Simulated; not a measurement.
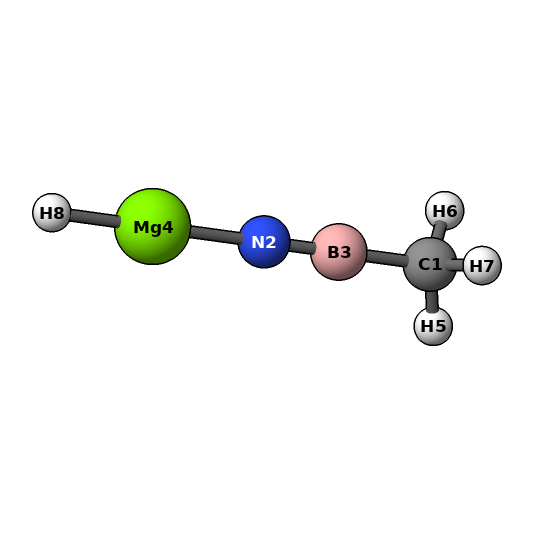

The questions are on Mulliken charges. The computed structure is the end point of a PBE0-D4/def2-TZVP optimisation. No frequency run is at hand to confirm it as a minimum. Properties computed with RKS PBE0-D4/def2-TZVP.

List the Mulliken charges.

```tsv
atom	value (e)
C1	−0.43
N2	−0.29
B3	−0.15
Mg4	0.55
H5	0.15
H6	0.15
H7	0.15
H8	−0.13
```

Mulliken values depend strongly on the basis set and can even reverse the polarity of a bond.

Timing: the PBE0-D4/def2-TZVP run behind this (8 atoms in its input) took 11 s of wall time on 2 threads of Intel Xeon Platinum 8375C. The host was shared with other jobs. The program was a development build.
